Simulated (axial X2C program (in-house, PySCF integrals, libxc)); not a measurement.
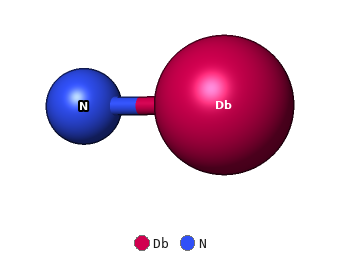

**Figure 1.** The molecule at the reference distance of 1.768 Å.

# Run report: DbN⁻, relativistic diatomic calculation

DbN⁻, single determinant with Ω = 3/2. Level asked for: PBE0, two-component X2C with atomic mean-field Coulomb and Gaunt terms, Db dyall-acv3z, N dyall-av3z (cores contracted) (axial X2C program (in-house, PySCF integrals, libxc)).

**Input**
```
{"zs": [105, 7], "q": -1, "bas": ["dyall-acv3z", "dyall-av3z"], "levels": ["PBE0", "HF", "TPSS"], "cc": true, "r0": 1.96, "thr": -1.0, "nmax": 90, "npts": 10, "nst": 2, "ntry": 6}
```

The line is the task of a batch: nuclear charges, charge, bases, the levels to run, a first guess of the distance and further settings. This report covers PBE0 with spin-orbit coupling. The log is that of the reference distance 1.768 Å, started from orbitals converged before.

Hardware: 1 thread of Arm Neoverse V1, 24 GiB of memory available, shared host.

Launched within a batch (the task file carries these settings):
```bash
python <driver script> task.json out
```

**Output**
```
two-component X2C + atomic mean field  PBE0
basis functions 288  fitting functions 1305  grid points 5078
iter        total energy     max residual
   1     -39698.006374245     1.69e-05
   2     -39698.006374247     2.70e-05
   3     -39698.006374260     1.42e-05
   4     -39698.006374262     1.23e-05
converged
one-electron -53999.92124918  Coulomb 14768.93034137  exact exchange -156.30009662  xc functional -481.46719699  nuclear repulsion 219.99165725  atomic mean-field constant -49.23983010
```

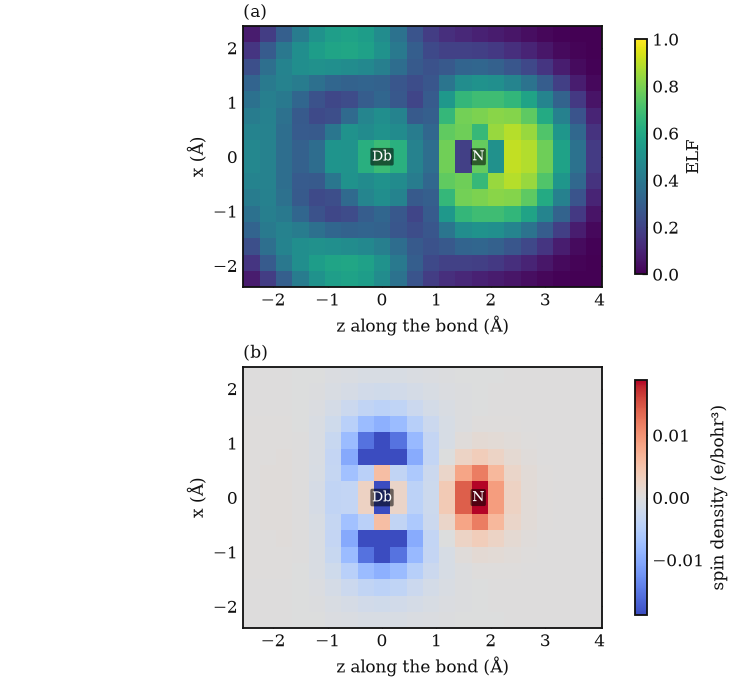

**Figure 2.** (a) electron localisation function; (b) spin density, in a plane that holds the axis, at 1.77 Å, on points 0.3 Å apart (one half computed, the other mirrored); the structure near the nuclei is finer than these points.

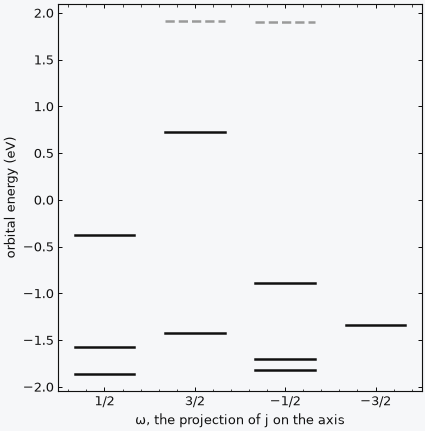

**Figure 3.** Orbital energies near the frontier at 1.77 Å, filled (solid) and empty (dashed). The highest filled spinor (3/2; 92 % Db d, 3 % N d) lies at 0.73 eV, the lowest empty one (−1/2; 97 % Db p, 2 % Db d) at 1.91 eV. A filled level above zero is held only by the finite basis .

**What the run reported**

- outcome: not converged in a step after the SCF shown
- wall time: 10 s

**Diagnosis**

The SCF whose log is shown converged, but a later step did not. The run therefore gave no full result.
